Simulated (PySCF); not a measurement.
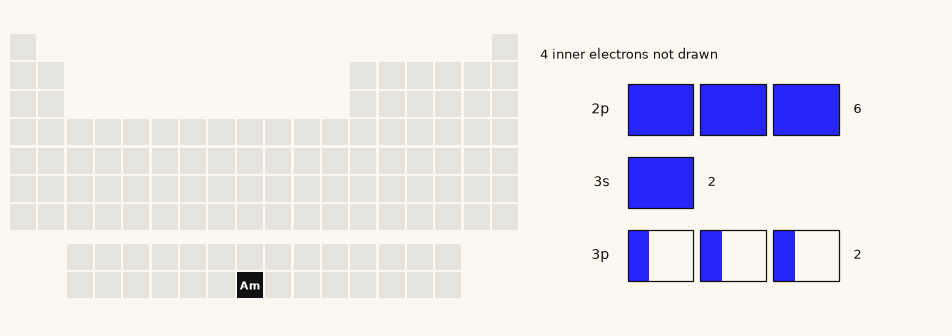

Fig. 1: Left, the place of americium in the periodic table; right, the outer shells of the nominal configuration: a box for each of the 2l + 1 orbitals, shaded by the share of the shell that is filled, with the electron count at the right.

# Atomic calculation for Am⁸¹⁺

System: Am⁸¹⁺, configuration 1s2 2s2 2p6 3s2 3p2, multiplicity 3.
Method: unrestricted r2SCAN, even-tempered 16s13p4d4f, spin-free X2C-1e, Gaussian nucleus (PySCF).

### Input file
```python
from pyscf import gto, scf, dft, mp, cc
mol = gto.M(atom="Am 0 0 0", charge=81, spin=2, symmetry="D2h",
            basis=gto.etbs([(0, 16, 30, 2.5), (1, 13, 38, 2.5), (2, 4, 140, 2.7), (3, 4, 220, 2.7)]),
            nucmod="G")
mf = dft.UKS(mol, xc="R2SCAN").sfx2c1e()
mf.irrep_nelec = {'Ag': (3, 3), 'B1u': (2, 1), 'B2u': (2, 1), 'B3u': (1, 1)}
mf.kernel()
```

The script is an equivalent of what the driver set up; the driver started from orbitals of its own, so the log can be shorter than this script's would be, and it computed the properties (radii, ⟨L²⟩, response) afterwards. It held the occupations shell by shell, which the script's counts by irreducible representation don't always enforce.

Hardware: 1 CPU thread, shared host.

### Log (extracts)
```
damping factor = 0
level_shift factor = 0
DIIS = <class 'pyscf.scf.diis.CDIIS'>
diis_start_cycle = 1
diis_space = 10
diis_damp = 0
SCF conv_tol = 1e-09
SCF conv_tol_grad = None
number electrons alpha = 8  beta = 6
XC functionals = R2SCAN
    J. W. Furness, A. D. Kaplan, J. Ning, J. P. Perdew, and J. Sun.,  J. Phys. Chem. Lett. 11, 8208-8215 (2020)
    J. W. Furness, A. D. Kaplan, J. Ning, J. P. Perdew, and J. Sun.,  J. Phys. Chem. Lett. 11, 9248-9248 (2020)
    J. W. Furness, A. D. Kaplan, J. Ning, J. P. Perdew, and J. Sun.,  J. Phys. Chem. Lett. 11, 8208-8215 (2020)
    J. W. Furness, A. D. Kaplan, J. Ning, J. P. Perdew, and J. Sun.,  J. Phys. Chem. Lett. 11, 9248-9248 (2020)
cycle= 1 E= -21348.2154081321  delta_E= -0.0172  |g|= 0.0463  |ddm|= 0.0161
cycle= 2 E= -21348.2154122342  delta_E= -4.1e-06  |g|= 0.00105  |ddm|= 0.000382
cycle= 3 E= -21348.2154122387  delta_E= -4.52e-09  |g|= 3.49e-05  |ddm|= 1.28e-05
cycle= 4 E= -21348.2154122387  delta_E= 1.09e-11  |g|= 9.46e-07  |ddm|= 3.84e-07
converged SCF energy = -21348.2154122387  <S^2> = 2.0000729  2S+1 = 3.0000486
```

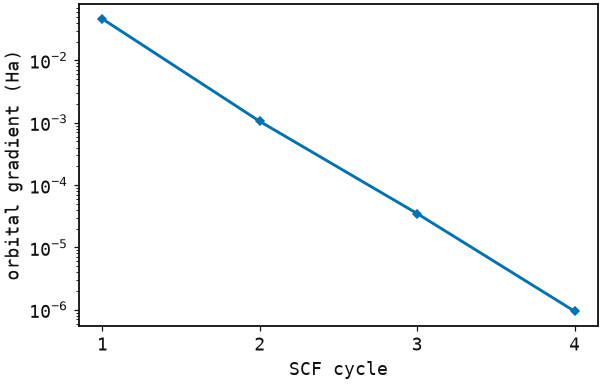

Fig. 2: Convergence: orbital gradient against the SCF cycle. The residual falls at every step. It goes from 0.046 to 9.5×10⁻⁷ in 4 steps.

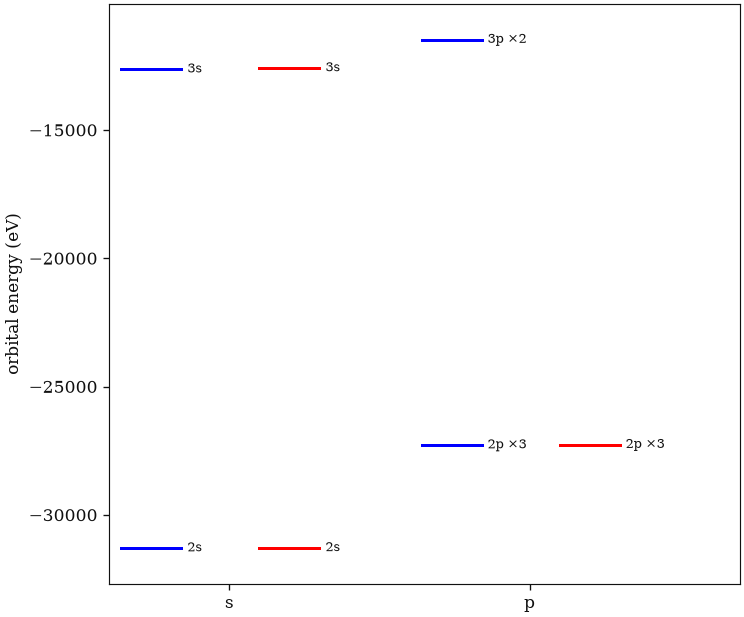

Fig. 3: Orbital energies of the mean field, from the top down to −31.30 keV, by angular momentum, α spin at the left of each column and β at the right; ×n counts the orbitals under one label. The highest filled orbital is 3p α at −11.48 keV, the lowest empty one p α at −11.47 keV.

### Results in brief

- outcome: converged
- total energy: −21348.2154 hartree
- ⟨S²⟩: 2.000
- ⟨L²⟩: 2.00
- SCF iterations: 4
- CPU time: 0.81 s (integrals apart)
